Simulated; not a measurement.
# Run report: BSiH7O, geometry relaxation

The run: geometry relaxation of BSiH7O. Method and program: RHF/6-31G*.

The input holds or restrains some coordinates. It belongs to a series of runs on one base structure; here: pulled along the bonds that form and break, towards end A. Figures and captions count atoms from 1; the log counts them from 0 in places.

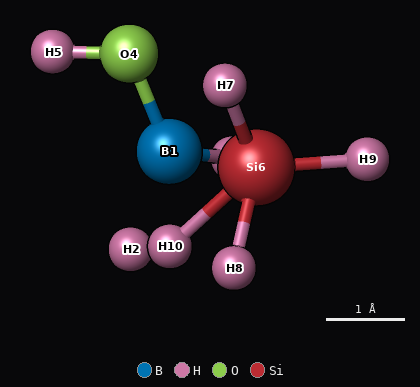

Figure 1. The input geometry (ball-and-stick view, seen at a tilt; atoms are numbered from 1 in the order of the input). Bond lengths as drawn: B–H 1.19 Å, B–O 1.41 Å, H–O 1.01 Å and H–Si 1.46 to 1.59 Å.

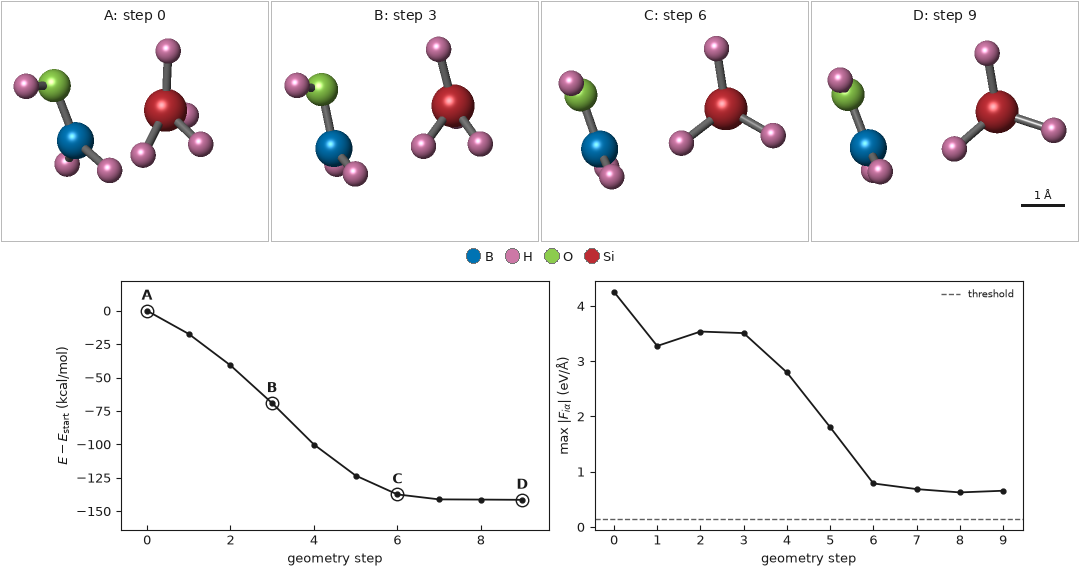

Figure 2. Frames of the restrained relaxation (ball-and-stick view, seen on its broad side) above the curves, on which the letters mark them (the first geometry is step 0 here and step 1 in the log).

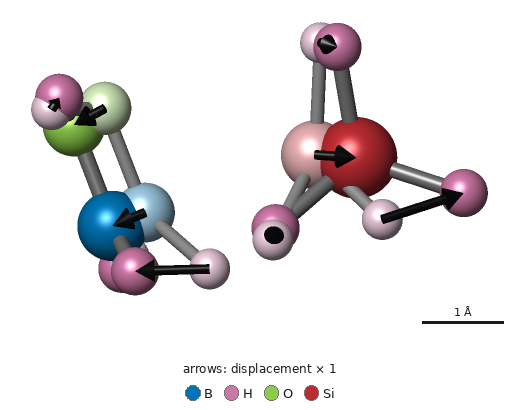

Figure 3. Start (faint) and end (solid) with the displacements as black arrows, at true length (ball-and-stick view, seen on its broad side). The two geometries are laid on each other by the best rigid fit. The atom that moves furthest after the best rigid fit is H8 (1.10 Å). By element the largest moves are H 1.10 Å, Si 0.55 Å, O 0.45 Å, B 0.45 Å. Among the contacts that change: B1–H2 1.540 → 1.188 Å, Si6–H10 1.594 → 1.465 Å, O4–H5 1.010 → 0.946 Å, B1–O4 1.410 → 1.348 Å. New bonds form: B1–H2 (1.54 → 1.19 Å). Among the angles that change: H8–Si6–H10 54.3° → 109.0°, H9–Si6–H10 132.9° → 109.9°, H7–Si6–H10 117.6° → 109.2°. After 9 geometry steps the energy has fallen by 141.5 kcal/mol. The largest force component goes from 4.3 to 0.66 eV/Å. (Atoms are counted from 1 in the order of the input.)

The input that produced these results follows, with the program's output.

### Input
```yaml
crystal:
  periodic: [false, false, false]
  atoms:
    - { symbol: B, position_ang: [0.0, 0.0, 0.0] }
    - { symbol: H, position_ang: [0.0, 0.0, 1.54] }
    - { symbol: H, position_ang: [1.0305, 0.0, -0.595] }
    - { symbol: O, position_ang: [-1.2211, 0.0, -0.705] }
    - { symbol: H, position_ang: [-1.7308, -0.8467, -0.4965] }
    - { symbol: Si, position_ang: [-0.2814, 2.1166, 0.7095] }
    - { symbol: H, position_ang: [-1.6383, 2.5579, 0.4002] }
    - { symbol: H, position_ang: [-0.0669, 2.1796, 2.1523] }
    - { symbol: H, position_ang: [0.6781, 2.9876, 0.037] }
    - { symbol: H, position_ang: [-0.1149, 0.8643, 1.6809] }
basis:
  gaussian: { orbitals: "6-31G*" }
hamiltonian:
  xc: hf
relax:
  f_tol: 0.15
  max_steps: 25
  restrain:
    - { distance: [0, 5], at: 3.15, k: 30.0 }
    - { distance: [9, 1], at: 1.86, k: 30.0 }
    - { distance: [0, 1], at: 1.19, k: 30.0 }
    - { distance: [9, 5], at: 1.46, k: 30.0 }
```

Command:
```bash
dft run input.yaml --threads 1 --pin off --max-ram 2048MiB --backend cpu --events-out ev --progress --plain --runs-dir out
```

### What the program printed
```
The last accepted step is kept in [file] (removed where the run ends without a failure and the disk answers)
Engine: dft, x86_64-unknown-linux-gnu
Functional definition: HF
  exchange = exact_x
  correlation = 0
715 factors; integrals over basis functions are off by at most 7.0e-4 eV
mean field evaluation 1: about -10672.4679 eV, gradient 3.2e1 eV
mean field evaluation 2: about -10672.5322 eV, gradient 3.2e1 eV
mean field evaluation 4: about -10675.2088 eV, gradient 3.4e0 eV
mean field evaluation 8: about -10675.2649 eV, gradient 2.2e-1 eV
mean field -10675.26561149 eV, -392.3087752674 hartree, gradient 1.7e-5 eV, S^2 0.000000; 0 other end points of the search recorded, 0 dependent functions left out
the calculation of the forces begins
reference -10675.26561149 eV, -392.3087752674 hartree; 17, 17 occupied and 46, 46 virtual orbitals, 715 factors
relax step   1: F+E_penalty+E_count = -10675.26561149 eV  Δ(F+E_penalty+E_count) = +0.000e0 eV  max|allowed force component| = 4.255e0 eV/Å  E_restraint = 28.56647175 eV  max|allowed force component, restraints' pulls added| = 3.197e1 eV/Å  Δτ_max = 0.0000 Å  (39 SCF iters, accepted)
  distance B 0 - Si 5 = 2.2500 Å
  distance H 9 - H 1 = 0.8832 Å
  distance B 0 - H 1 = 1.5400 Å
  distance H 9 - Si 5 = 1.5936 Å
these checks for a lower state are left out or cut short: starts, cluster_reference, orbital_swaps, neighbouring_geometries, increment
715 factors; integrals over basis functions are off by at most 7.3e-4 eV
mean field evaluation 16: about -10675.9366 eV, gradient 1.9e-2 eV
mean field -10676.01815250 eV, -392.3364306394 hartree, gradient 1.6e-5 eV, S^2 0.000000; 0 other end points of the search recorded, 0 dependent functions left out
[... from here on the field's lines of each further geometry are left out, up to the last ...]
relax step   2: F+E_penalty+E_count = -10676.01815250 eV  Δ(F+E_penalty+E_count) = -7.525e-1 eV  max|allowed force component| = 3.276e0 eV/Å  E_restraint = 13.69830550 eV  max|allowed force component, restraints' pulls added| = 2.214e1 eV/Å  Δτ_max = 0.1949 Å  (38 SCF iters, accepted)
relax step   3: F+E_penalty+E_count = -10677.03732455 eV  Δ(F+E_penalty+E_count) = -1.019e0 eV  max|allowed force component| = 3.537e0 eV/Å  E_restraint = 4.04069003 eV  max|allowed force component, restraints' pulls added| = 1.214e1 eV/Å  Δτ_max = 0.1949 Å  (28 SCF iters, accepted)
relax step   4: F+E_penalty+E_count = -10678.26476564 eV  Δ(F+E_penalty+E_count) = -1.227e0 eV  max|allowed force component| = 3.509e0 eV/Å  E_restraint = 0.51416955 eV  max|allowed force component, restraints' pulls added| = 4.868e0 eV/Å  Δτ_max = 0.1947 Å  (30 SCF iters, accepted)
relax step   5: F+E_penalty+E_count = -10679.60487678 eV  Δ(F+E_penalty+E_count) = -1.340e0 eV  max|allowed force component| = 2.798e0 eV/Å  E_restraint = 0.07890363 eV  max|allowed force component, restraints' pulls added| = 2.798e0 eV/Å  Δτ_max = 0.1950 Å  (30 SCF iters, accepted)
relax step   6: F+E_penalty+E_count = -10680.61195904 eV  Δ(F+E_penalty+E_count) = -1.007e0 eV  max|allowed force component| = 1.807e0 eV/Å  E_restraint = 0.02263710 eV  max|allowed force component, restraints' pulls added| = 1.807e0 eV/Å  Δτ_max = 0.1950 Å  (29 SCF iters, accepted)
relax step   7: F+E_penalty+E_count = -10681.22366641 eV  Δ(F+E_penalty+E_count) = -6.117e-1 eV  max|allowed force component| = 7.887e-1 eV/Å  E_restraint = 0.01050114 eV  max|allowed force component, restraints' pulls added| = 7.887e-1 eV/Å  Δτ_max = 0.2000 Å  (28 SCF iters, accepted)
relax step   8: F+E_penalty+E_count = -10681.38492839 eV  Δ(F+E_penalty+E_count) = -1.613e-1 eV  max|allowed force component| = 6.861e-1 eV/Å  E_restraint = 0.01116011 eV  max|allowed force component, restraints' pulls added| = 5.585e-1 eV/Å  Δτ_max = 0.1998 Å  (30 SCF iters, accepted)
relax step   9: F+E_penalty+E_count = -10681.39161547 eV  Δ(F+E_penalty+E_count) = -6.687e-3 eV  max|allowed force component| = 6.264e-1 eV/Å  E_restraint = 0.01049542 eV  max|allowed force component, restraints' pulls added| = 1.952e-1 eV/Å  Δτ_max = 0.1643 Å  (28 SCF iters, accepted)
the calculation of the forces begins
reference -10681.39975254 eV, -392.5342007930 hartree; 17, 17 occupied and 46, 46 virtual orbitals, 715 factors
relax step  10: F+E_penalty+E_count = -10681.39975254 eV  Δ(F+E_penalty+E_count) = -8.137e-3 eV  max|allowed force component| = 6.565e-1 eV/Å  E_restraint = 0.00910089 eV  max|allowed force component, restraints' pulls added| = 1.112e-1 eV/Å  Δτ_max = 0.1138 Å  (28 SCF iters, accepted)
  distance B 0 - Si 5 = 3.1621 Å
  distance H 9 - H 1 = 1.8807 Å
  distance B 0 - H 1 = 1.1882 Å
  distance H 9 - Si 5 = 1.4651 Å
715 factors; integrals over basis functions are off by at most 7.2e-4 eV
mean field -10681.39975254 eV, -392.5342007930 hartree, gradient 2.2e-5 eV, S^2 0.000000; 1 other end points of the search recorded, 0 dependent functions left out
the calculation of the forces begins
reference -10681.39975254 eV, -392.5342007930 hartree; 17, 17 occupied and 46, 46 virtual orbitals, 715 factors
Total energy: -10681.39975254 eV, -392.5342007930 hartree
Atom 0 at     0.042473    -0.439265    -0.072165 Å, force     0.052299    -0.385445    -0.080837 eV/Å
Atom 1 at    -0.063708    -0.793495     1.057000 Å, force    -0.023173    -0.656540    -0.189832 eV/Å
Atom 2 at     1.100515    -0.147006    -0.519538 Å, force     0.079836     0.088467    -0.011679 eV/Å
Atom 3 at    -1.020516    -0.362555    -0.897277 Å, force     0.033429    -0.111217    -0.051812 eV/Å
Atom 4 at    -1.819049    -0.710338    -0.528239 Å, force    -0.078826     0.106751     0.061488 eV/Å
Atom 5 at    -0.315372     2.462139     1.133152 Å, force    -0.032111     0.499389     0.115094 eV/Å
Atom 6 at    -1.714108     2.623967     0.700332 Å, force    -0.044197     0.002499     0.006140 eV/Å
Atom 7 at    -0.079752     3.259085     2.353442 Å, force    -0.008140     0.008459    -0.012745 eV/Å
Atom 8 at     0.589284     2.917089     0.065686 Å, force     0.017320     0.014508    -0.028732 eV/Å
Atom 9 at    -0.064568     1.049680     1.431008 Å, force     0.003562     0.433130     0.192914 eV/Å
Dipole moment:    -0.238971    -0.120975     0.218441 e Å
```

### Trajectory as extended XYZ (Å, eV, eV/Å), 10 frames, from step=1 to step=10
```
10
Properties=species:S:1:pos:R:3:forces:R:3 step=1 energy=-10675.26561
B     0.0000    0.0000    0.0000   -1.2845   4.2555   0.3608
H     0.0000    0.0000    1.5400    0.1076  -3.2963  -0.0320
H     1.0305    0.0000   -0.5950    0.4596  -0.7513   1.3484
O    -1.2211    0.0000   -0.7050   -1.3405  -4.2232   2.1510
H    -1.7308   -0.8467   -0.4965    1.1958   2.2759  -1.0788
Si   -0.2814    2.1166    0.7095    0.2465   2.6480  -3.2932
H    -1.6383    2.5579    0.4002   -0.3264   0.0988   0.2762
H    -0.0669    2.1796    2.1523   -0.0016   0.8421   1.0565
H     0.6781    2.9876    0.0370    0.3341   0.6342   0.2483
H    -0.1149    0.8643    1.6809    0.6094  -2.4837  -1.0371
10
Properties=species:S:1:pos:R:3:forces:R:3 step=2 energy=-10676.01815
B     0.0074   -0.1169    0.0139   -1.2805   0.9255   2.5463
H     0.0196   -0.1725    1.4514    0.2010  -3.2760  -2.9459
H     1.0354   -0.0091   -0.5821    0.0814   0.1008   0.6414
O    -1.2212   -0.0271   -0.6845    0.4316  -2.4486   1.1105
H    -1.7306   -0.8405   -0.5046    0.3905   1.3536  -0.2966
Si   -0.2963    2.2634    0.7493   -0.2550   0.3635   0.4010
H    -1.6502    2.5647    0.4015   -0.7232   0.2300   0.0379
H    -0.0663    2.1917    2.1698    0.0220   2.4967   1.9564
H     0.6878    3.0032    0.0352    0.9016   0.3920  -0.2493
H    -0.1305    1.0024    1.6734    0.2306  -0.1375  -3.2017
10
Properties=species:S:1:pos:R:3:forces:R:3 step=3 energy=-10677.03732
B     0.0116   -0.2649    0.0496   -0.5975   2.1014   0.6414
H     0.0361   -0.3274    1.3344   -0.0023  -2.4431  -2.3260
H     1.0318   -0.0010   -0.5781   -0.4749  -0.4505   0.6768
O    -1.2026   -0.0464   -0.6755    1.4830  -2.3171   1.0411
H    -1.7322   -0.8273   -0.5041   -0.4128   0.7407  -0.1033
Si   -0.3152    2.3768    0.8137   -0.1517  -0.1166   0.7656
H    -1.6596    2.5666    0.4010   -0.9190   0.2733  -0.0839
H    -0.0657    2.2317    2.2011    0.0998   3.5368   2.7104
H     0.6980    3.0007    0.0316    0.8359   0.0996  -0.3838
H    -0.1469    1.1506    1.6498    0.1395  -1.4244  -2.9382
10
Properties=species:S:1:pos:R:3:forces:R:3 step=4 energy=-10678.26477
B     0.0404   -0.3513    0.0355   -1.5838   2.3675  -0.5039
H     0.0446   -0.4894    1.2267    0.0241  -1.8298  -0.6461
H     1.0060   -0.0241   -0.5633    0.4709  -0.3610   0.0777
O    -1.1651   -0.0952   -0.6807    1.6759  -2.0543   0.7467
H    -1.7484   -0.8224   -0.4922   -0.5844   0.5074   0.0927
Si   -0.3328    2.4975    0.8939    0.1094  -0.8373   0.5840
H    -1.6806    2.5750    0.3999   -0.5372   0.4234   0.0361
H    -0.0650    2.3627    2.2864    0.0081   3.5092   2.1960
H     0.7150    2.9925    0.0224    0.2970   0.0311  -0.0633
H    -0.1590    1.2140    1.5948    0.1202  -1.7561  -2.5198
10
Properties=species:S:1:pos:R:3:forces:R:3 step=5 energy=-10679.60488
B     0.0369   -0.3679    0.0154   -0.7322   1.5420  -0.3065
H     0.0455   -0.6191    1.1917   -0.0133  -1.3135  -0.7229
H     1.0310   -0.0435   -0.5680    0.0408  -0.2470   0.2561
O    -1.1403   -0.1564   -0.7019    1.3388  -1.3055   0.2850
H    -1.7746   -0.8162   -0.4714   -0.6280   0.2509   0.2657
Si   -0.3389    2.5481    0.9519    0.3511  -1.7176   0.6877
H    -1.6900    2.6017    0.4123   -0.2366   0.5677   0.1653
H    -0.0710    2.5373    2.3730   -0.1624   2.7975   1.1052
H     0.7150    2.9942    0.0325   -0.0234   0.1737   0.1668
H    -0.1585    1.1811    1.4879    0.0651  -0.7481  -1.9022
10
Properties=species:S:1:pos:R:3:forces:R:3 step=6 energy=-10680.61196
B     0.0386   -0.3902   -0.0054   -0.0445   0.7221   0.1035
H     0.0428   -0.7227    1.1482   -0.0305  -0.9868  -0.5866
H     1.0439   -0.0548   -0.5522    0.0760  -0.0970   0.1455
O    -1.1012   -0.2245   -0.7331   -0.4453  -1.5699   0.1543
H    -1.8120   -0.8052   -0.4361    0.4671   0.9442  -0.0935
Si   -0.3328    2.5387    0.9967    0.2703  -1.4351   0.6110
H    -1.6907    2.6524    0.4394    0.0255   0.4675   0.2671
H    -0.0881    2.7228    2.4307   -0.2406   1.8071   0.2136
H     0.7031    3.0182    0.0595   -0.1199   0.1582   0.2522
H    -0.1485    1.1247    1.3756    0.0418  -0.0103  -1.0672
10
Properties=species:S:1:pos:R:3:forces:R:3 step=7 energy=-10681.22367
B     0.0539   -0.4314   -0.0315   -0.1828   0.2540  -0.1381
H     0.0450   -0.8017    1.1044    0.0036  -0.7609  -0.3884
H     1.0612   -0.0463   -0.5420   -0.0240  -0.1541   0.0578
O    -1.0728   -0.3421   -0.7874   -0.0894  -0.6649   0.2582
H    -1.8403   -0.7545   -0.3960    0.3654   0.3412  -0.1089
Si   -0.3261    2.4917    1.0364    0.1194  -0.3041   0.4294
H    -1.6778    2.7347    0.5039   -0.0059   0.1398   0.1491
H    -0.1144    2.9210    2.4255   -0.1391   0.7887   0.0001
H     0.6850    3.0327    0.1072   -0.0354  -0.0369   0.1208
H    -0.1585    1.0552    1.3029   -0.0118   0.3971  -0.3798
10
Properties=species:S:1:pos:R:3:forces:R:3 step=8 energy=-10681.38493
B     0.0552   -0.4296   -0.0741    0.0537  -0.6861   0.1305
H     0.0079   -0.8251    1.0469    0.0852  -0.5039  -0.1245
H     1.0908   -0.1067   -0.5545   -0.0140   0.1121  -0.0933
O    -1.0530   -0.4165   -0.8387   -0.0558   0.1174  -0.1949
H    -1.8288   -0.7252   -0.3931    0.0118  -0.0065  -0.0061
Si   -0.3233    2.4757    1.0949   -0.0083   0.4157   0.2091
H    -1.6810    2.7382    0.5849   -0.0249  -0.0133   0.0392
H    -0.1324    3.1193    2.4093   -0.0370   0.1192  -0.0433
H     0.6657    2.9940    0.1338    0.0154  -0.0471   0.0112
H    -0.1460    1.0352    1.3141   -0.0262   0.4924   0.0720
10
Properties=species:S:1:pos:R:3:forces:R:3 step=9 energy=-10681.39162
B     0.0123   -0.4354   -0.0633   -0.0763  -0.3993  -0.1671
H    -0.0779   -0.7953    1.0628   -0.0111  -0.6264  -0.1000
H     1.0412   -0.0514   -0.5024    0.1637  -0.0179  -0.0564
O    -1.0421   -0.4477   -0.9030    0.0187   0.0959  -0.0551
H    -1.8491   -0.7701   -0.5305   -0.0134  -0.0356   0.0854
Si   -0.2857    2.4736    1.1305    0.0003   0.4133   0.0502
H    -1.6728    2.6087    0.6506   -0.0334   0.0079   0.0269
H    -0.1078    3.2357    2.3793   -0.0251   0.0388   0.0304
H     0.6407    2.9837    0.1066    0.0112   0.0169  -0.0161
H    -0.0036    1.0576    1.3928   -0.0347   0.5063   0.2018
10
Properties=species:S:1:pos:R:3:forces:R:3 step=10 energy=-10681.39975
B     0.0425   -0.4393   -0.0722    0.0523  -0.3854  -0.0808
H    -0.0637   -0.7935    1.0570   -0.0232  -0.6565  -0.1898
H     1.1005   -0.1470   -0.5195    0.0798   0.0885  -0.0117
O    -1.0205   -0.3626   -0.8973    0.0334  -0.1112  -0.0518
H    -1.8190   -0.7103   -0.5282   -0.0788   0.1068   0.0615
Si   -0.3154    2.4621    1.1332   -0.0321   0.4994   0.1151
H    -1.7141    2.6240    0.7003   -0.0442   0.0025   0.0061
H    -0.0798    3.2591    2.3534   -0.0081   0.0085  -0.0127
H     0.5893    2.9171    0.0657    0.0173   0.0145  -0.0287
H    -0.0646    1.0497    1.4310    0.0036   0.4331   0.1929
```

### Results in brief

| quantity | value |
| --- | --- |
| outcome | converged under the restraints of the input |
| total energy | −10681.3998 eV |
| mean-field energy | −10681.3998 eV |
| largest force (length of the vector) at the end, held atoms and coordinates included | 0.684 eV/Å |
| hardware | 1 thread of Intel Xeon (Granite Rapids), 32 GiB of memory available, shared host |
| wall time | 7.5 s |
| peak memory | 0.13 GiB |
